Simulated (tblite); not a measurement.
# Run report: C$_{4}$H$_{8}$F$_{2}$Si$_{3}$, geometry relaxation

System: C$_{4}$H$_{8}$F$_{2}$Si$_{3}$.
Method: GFN2-xTB geometry optimisation, gas phase (tblite 0.8.0).

It belongs to a series of runs on one base structure; here: H on C replaced by propynyl.

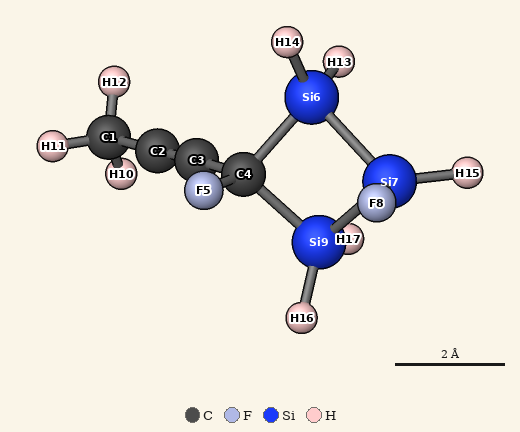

The starting structure (ball-and-stick view, seen at a tilt; atoms are numbered from 1 in the order of the input). Bond lengths as drawn: C–C 1.19 to 1.48 Å, C–F 1.35 Å, C–H 1.08 to 1.09 Å, C–Si 1.91 to 1.93 Å, F–Si 1.60 Å, H–Si 1.49 Å and Si–Si 2.27 Å.

### The input
```
{"job": {"kind": "relax", "xc": "GFN2-xTB", "basis": "xTB"}, "charge": 0, "multiplicity": 1}
C      3.675000     0.343600     0.151500
C      2.200400     0.428400     0.163300
C      1.014700     0.490300     0.196700
C     -0.434400     0.604000     0.218300
F     -0.808100     1.760800     0.809500
Si    -1.307200    -0.930200     1.004900
Si    -3.060900    -0.553100    -0.381900
F     -4.096000     0.538800     0.155600
Si    -1.267000     0.302800    -1.476500
H      4.030900     0.230300    -0.866900
H      4.107000     1.251900     0.571700
H      4.015000    -0.510800     0.740100
H     -0.626500    -2.223600     0.720100
H     -1.594000    -0.808900     2.461300
H     -3.728900    -1.740300    -0.977200
H     -1.543500     1.544400    -2.253200
H     -0.583500    -0.716300    -2.314400
```

The first line tells a small driver script what to run in tblite; the rest is the geometry in Å.

Launched with:
```bash
OMP_NUM_THREADS=1 python <driver script> task.json out
```

### Output
```
step      E/eV     max force
  0    -740.67120    2.488
  1    -740.79968    5.428
  2    -740.97740    1.290
  3    -741.03017    0.723
  4    -741.11719    0.625
  5    -741.19096    0.984
  6    -741.23417    0.684
  7    -741.26087    0.351
  8    -741.28131    0.331
  9    -741.30070    0.377
 10    -741.31629    0.334
 11    -741.32718    0.300
 12    -741.33639    0.201
 13    -741.34445    0.266
 14    -741.35216    0.233
 15    -741.35796    0.184
 16    -741.36142    0.146
 17    -741.36380    0.118
 18    -741.36569    0.100
 19    -741.36729    0.101
 20    -741.36888    0.112
 21    -741.37073    0.153
 22    -741.37324    0.166
 23    -741.37642    0.150
 24    -741.37947    0.169
 25    -741.38156    0.111
 26    -741.38286    0.084
 27    -741.38387    0.074
 28    -741.38474    0.093
 29    -741.38558    0.088
 30    -741.38648    0.080
 31    -741.38762    0.105
 32    -741.38914    0.120
 33    -741.39092    0.102
 34    -741.39253    0.113
 35    -741.39375    0.098
 36    -741.39477    0.080
 37    -741.39599    0.094
 38    -741.39755    0.121
 39    -741.39905    0.106
 40    -741.39993    0.067
 41    -741.40033    0.039
 42    -741.40058    0.040
 43    -741.40084    0.049
 44    -741.40117    0.064
 45    -741.40156    0.065
 46    -741.40197    0.049
 47    -741.40235    0.051
 48    -741.40271    0.046
 49    -741.40310    0.067
 50    -741.40352    0.068
 51    -741.40388    0.053
 52    -741.40412    0.039
 53    -741.40428    0.040
 54    -741.40448    0.054
 55    -741.40482    0.062
 56    -741.40533    0.074
 57    -741.40591    0.058
 58    -741.40639    0.050
 59    -741.40675    0.047
 60    -741.40705    0.047
 61    -741.40734    0.049
 62    -741.40762    0.036
 63    -741.40792    0.052
 64    -741.40832    0.066
 65    -741.40897    0.075
 66    -741.41004    0.092
 67    -741.41160    0.122
 68    -741.41340    0.123
 69    -741.41502    0.089
 70    -741.41627    0.083
 71    -741.41747    0.074
 72    -741.41860    0.119
 73    -741.41967    0.086
 74    -741.42074    0.067
 75    -741.42185    0.065
 76    -741.42235    0.054
 77    -741.42308    0.040
 78    -741.42345    0.043
 79    -741.42348    0.061
 80    -741.42369    0.030
 81    -741.42381    0.029
 82    -741.42406    0.031
 83    -741.42426    0.033
 84    -741.42447    0.034
 85    -741.42467    0.030
 86    -741.42483    0.031
 87    -741.42494    0.028
 88    -741.42501    0.029
 89    -741.42507    0.022
 90    -741.42513    0.033
 91    -741.42518    0.025
 92    -741.42524    0.021
 93    -741.42531    0.028
 94    -741.42542    0.034
 95    -741.42550    0.050
 96    -741.42558    0.029
 97    -741.42562    0.016
 98    -741.42565    0.015
 99    -741.42565    0.013
100    -741.42567    0.008
```

### Trajectory as extended XYZ (Å, eV, eV/Å), 6 of the 101 frames kept, from step=0 to step=100
```
17
Properties=species:S:1:pos:R:3:forces:R:3 step=0 energy=-740.67120
C     3.6750    0.3436    0.1515   -0.8060  -0.0120   0.1130
C     2.2004    0.4284    0.1633    2.4510  -0.0700   0.0490
C     1.0147    0.4903    0.1967   -1.7340   0.2420   0.0430
C    -0.4344    0.6040    0.2183    1.8050  -1.6060  -0.4520
F    -0.8081    1.7608    0.8095   -0.5270   1.1250   0.5100
Si   -1.3072   -0.9302    1.0049   -0.3370  -0.9420   2.0750
Si   -3.0609   -0.5531   -0.3819   -0.3680  -1.1920  -0.5970
F    -4.0960    0.5388    0.1556   -0.5470   0.1440   0.0600
Si   -1.2670    0.3028   -1.4765   -0.4550   1.1420  -2.1630
H     4.0309    0.2303   -0.8669    0.0000  -0.0180  -0.1560
H     4.1070    1.2519    0.5717   -0.1160  -0.0120   0.0080
H     4.0150   -0.5108    0.7401   -0.1070   0.0510  -0.0180
H    -0.6265   -2.2236    0.7201    0.0140   0.5190   0.0920
H    -1.5940   -0.8089    2.4613    0.4330  -0.0330  -0.2540
H    -3.7289   -1.7403   -0.9772   -0.1860   0.5250   0.2580
H    -1.5435    1.5444   -2.2532    0.4440  -0.2430   0.1020
H    -0.5835   -0.7163   -2.3144    0.0350   0.3770   0.3310
17
Properties=species:S:1:pos:R:3:forces:R:3 step=20 energy=-741.36888
C     3.6563    0.3464    0.1526    0.0140  -0.0060   0.0100
C     2.2117    0.4112    0.1684   -0.0320  -0.0160  -0.0160
C     1.0100    0.4252    0.1608    0.0560  -0.0830  -0.0500
C    -0.4164    0.4640    0.1602    0.0520  -0.0120   0.0510
F    -0.8275    1.6870    0.7676   -0.0820   0.0120  -0.0030
Si   -1.3541   -0.9636    1.1498   -0.0500  -0.0030   0.0220
Si   -3.0747   -0.6442   -0.4215    0.0240  -0.0310  -0.0240
F    -4.2418    0.3786    0.0722    0.0490  -0.0350  -0.0160
Si   -1.3188    0.4006   -1.5891   -0.0820   0.0070  -0.0320
H     4.0164    0.2351   -0.8702    0.0030   0.0070  -0.0110
H     4.0739    1.2592    0.5758    0.0000   0.0140   0.0040
H     3.9997   -0.5038    0.7422    0.0100  -0.0060   0.0110
H    -0.5814   -2.1921    0.9086   -0.0260  -0.0060   0.0050
H    -1.3655   -0.7441    2.5974   -0.0050   0.0720  -0.0200
H    -3.9495   -1.6952   -0.9561    0.0950   0.0480   0.0260
H    -1.3056    1.6865   -2.2867   -0.0080   0.0490   0.0580
H    -0.5397   -0.5387   -2.4093   -0.0180  -0.0100  -0.0140
17
Properties=species:S:1:pos:R:3:forces:R:3 step=40 energy=-741.39993
C     3.6900    0.3336    0.1479   -0.0050   0.0000  -0.0050
C     2.2434    0.3539    0.1401   -0.0330  -0.0320  -0.0150
C     1.0414    0.3394    0.1174   -0.0060  -0.0090  -0.0070
C    -0.3844    0.3963    0.1264   -0.0170  -0.0420   0.0500
F    -0.7839    1.6311    0.7392    0.0320   0.0030  -0.0040
Si   -1.3816   -0.9473    1.1811    0.0340   0.0370   0.0100
Si   -3.0520   -0.6723   -0.4341   -0.0270  -0.0200  -0.0330
F    -4.2849    0.2826    0.0243   -0.0080   0.0000   0.0020
Si   -1.3448    0.4354   -1.5943   -0.0300   0.0220  -0.0010
H     4.0761    0.2372   -0.8669   -0.0150   0.0090  -0.0240
H     4.0598    1.2643    0.5773    0.0270  -0.0020   0.0100
H     4.0579   -0.5026    0.7428   -0.0160   0.0040   0.0230
H    -0.6849   -2.2389    1.1134    0.0250   0.0190  -0.0040
H    -1.4206   -0.5288    2.5833   -0.0100   0.0030  -0.0150
H    -3.8358   -1.7746   -0.9950    0.0220   0.0040   0.0050
H    -1.3615    1.8049   -2.1073   -0.0140   0.0160   0.0040
H    -0.6413   -0.4021   -2.5727    0.0420  -0.0110   0.0040
17
Properties=species:S:1:pos:R:3:forces:R:3 step=60 energy=-741.40705
C     3.6853    0.2969    0.1284    0.0020  -0.0120   0.0010
C     2.2390    0.2990    0.1141    0.0090   0.0410   0.0060
C     1.0375    0.3071    0.0996   -0.0330   0.0050   0.0070
C    -0.3856    0.4183    0.1388   -0.0340  -0.0110   0.0180
F    -0.7105    1.6676    0.7594   -0.0120   0.0050  -0.0030
Si   -1.3907   -0.9104    1.1990    0.0180  -0.0150  -0.0070
Si   -3.0341   -0.7229   -0.4586    0.0200   0.0410   0.0120
F    -4.3058    0.1921   -0.0212   -0.0110  -0.0040   0.0010
Si   -1.3586    0.4712   -1.5770    0.0150  -0.0160  -0.0130
H     4.0803    0.2080   -0.8837   -0.0120   0.0000  -0.0080
H     4.0360    1.2329    0.5637    0.0240  -0.0080  -0.0130
H     4.0603   -0.5310    0.7296    0.0010  -0.0270   0.0080
H    -0.6433   -2.1752    1.1909    0.0000   0.0090   0.0150
H    -1.5032   -0.4470    2.5819    0.0050  -0.0030   0.0050
H    -3.7720   -1.8474   -1.0302    0.0080  -0.0310  -0.0130
H    -1.4450    1.8536   -2.0449   -0.0030   0.0200  -0.0070
H    -0.5965   -0.3008   -2.5668    0.0040   0.0040  -0.0080
17
Properties=species:S:1:pos:R:3:forces:R:3 step=80 energy=-741.42369
C     3.6252    0.1095    0.0353   -0.0090   0.0110   0.0060
C     2.1914    0.2923    0.1096    0.0130  -0.0020  -0.0060
C     0.9977    0.4224    0.1555   -0.0190  -0.0110   0.0080
C    -0.4208    0.5891    0.2235    0.0000   0.0110   0.0130
F    -0.7102    1.8387    0.8428    0.0250   0.0160   0.0050
Si   -1.3941   -0.7728    1.2764   -0.0060  -0.0060   0.0000
Si   -2.8672   -0.8868   -0.5396    0.0080  -0.0010   0.0090
F    -4.3348   -0.2492   -0.2421    0.0060  -0.0060  -0.0020
Si   -1.3615    0.6143   -1.5149    0.0010   0.0060  -0.0060
H     3.9363   -0.0220   -1.0017   -0.0050  -0.0040   0.0110
H     4.1277    0.9861    0.4439    0.0020   0.0000  -0.0020
H     3.9253   -0.7668    0.6113   -0.0060   0.0040  -0.0110
H    -0.5062   -1.9172    1.5158   -0.0190   0.0000  -0.0030
H    -1.7577   -0.1998    2.5730    0.0150  -0.0050   0.0080
H    -3.2980   -2.1347   -1.1670    0.0020  -0.0210  -0.0100
H    -1.7032    1.9979   -1.8437    0.0060   0.0190  -0.0160
H    -0.4571    0.1109   -2.5553   -0.0150  -0.0100  -0.0040
17
Properties=species:S:1:pos:R:3:forces:R:3 step=100 energy=-741.42567
C     3.6038    0.0665    0.0135   -0.0020   0.0000   0.0000
C     2.1753    0.2784    0.1014   -0.0080   0.0000   0.0000
C     0.9844    0.4272    0.1603    0.0070  -0.0010   0.0020
C    -0.4286    0.6333    0.2459    0.0010   0.0000   0.0010
F    -0.6701    1.8889    0.8694    0.0000   0.0010  -0.0030
Si   -1.4051   -0.7292    1.2983    0.0010   0.0000   0.0000
Si   -2.8182   -0.9198   -0.5565   -0.0030  -0.0010  -0.0010
F    -4.3345   -0.3836   -0.3069    0.0030  -0.0010  -0.0020
Si   -1.3703    0.6614   -1.4946   -0.0020  -0.0050   0.0020
H     3.9016   -0.0716   -1.0263    0.0010   0.0010  -0.0010
H     4.1288    0.9319    0.4174    0.0000  -0.0010   0.0000
H     3.8906   -0.8170    0.5848    0.0000   0.0000   0.0010
H    -0.5096   -1.8560    1.5844    0.0020  -0.0030  -0.0010
H    -1.8039   -0.1418    2.5781   -0.0010   0.0020   0.0000
H    -3.1406   -2.1966   -1.1947    0.0010   0.0030   0.0010
H    -1.7520    2.0401   -1.8033    0.0020   0.0000  -0.0020
H    -0.4586    0.2000   -2.5484   -0.0030   0.0040   0.0040
```

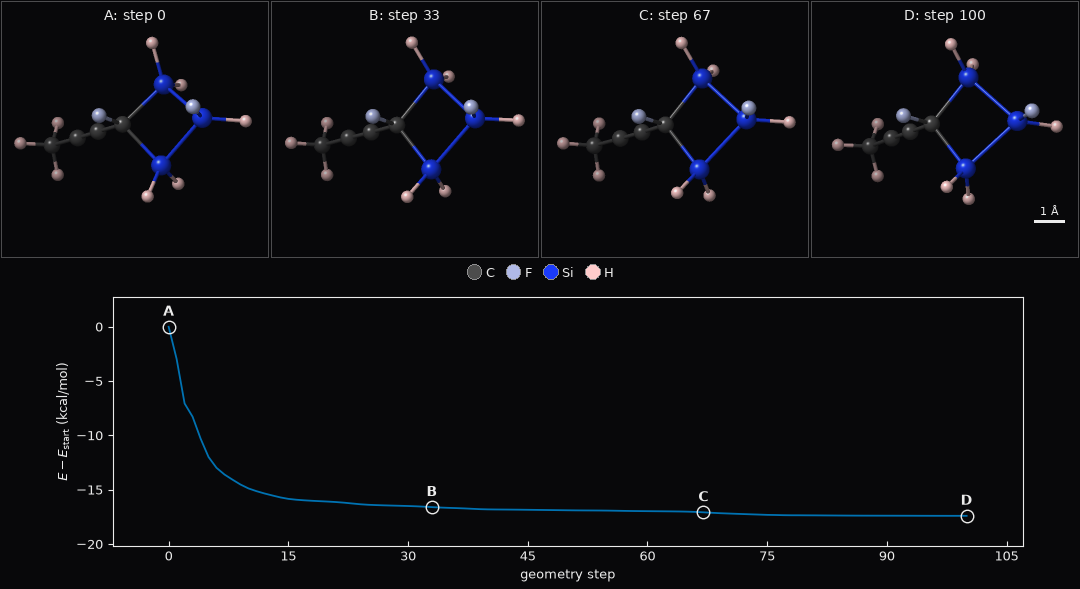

Frames of the relaxation (ball-and-stick view, seen at a tilt) above the curves, on which the letters mark them (steps are counted from 0).

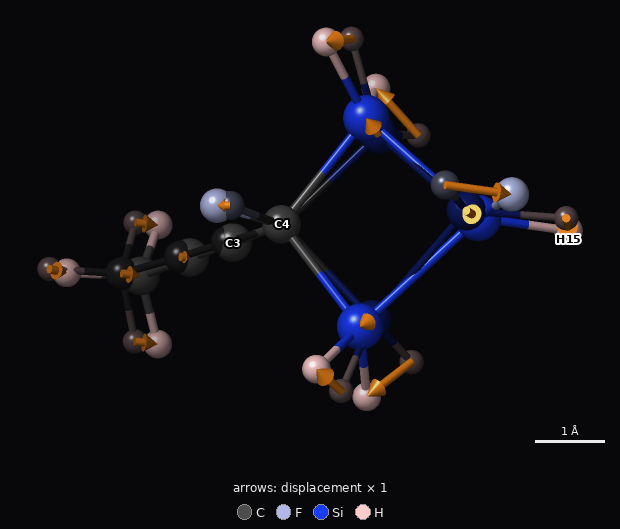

Start (faint) and end (solid) with the displacements as orange arrows, at true length (ball-and-stick view, seen at a tilt). The two geometries are laid on each other by the best rigid fit. The energy falls by 17.4 kcal/mol in 100 geometry steps. Largest force component: 2.5 eV/Å at the start, 0.008 eV/Å at the end. The largest move after the best rigid fit is that of F8, 1.08 Å. Largest moves by element: F 1.08 Å, H 0.95 Å, Si 0.49 Å, C 0.30 Å. Among the contacts that change: Si6–Si7 2.267 → 2.340 Å, C4–F5 1.352 → 1.423 Å, C4–Si9 1.912 → 1.979 Å, C4–Si6 1.932 → 1.979 Å. Among the angles that change: F8–Si7–H15 112.9° → 98.6°, Si6–C4–Si9 92.2° → 104.0°, Si7–Si9–H16 114.8° → 124.0°. (Atoms are counted from 1 in the order of the input.)

### Key numbers

| quantity | value |
| --- | --- |
| outcome | converged |
| total energy | −741.4257 eV |
| hardware | 1 CPU thread, shared host |
| wall time | 1.7 s |
| peak memory | 0.18 GiB |

Hardware used: one thread of Arm Neoverse N1. The machine was shared with other jobs.
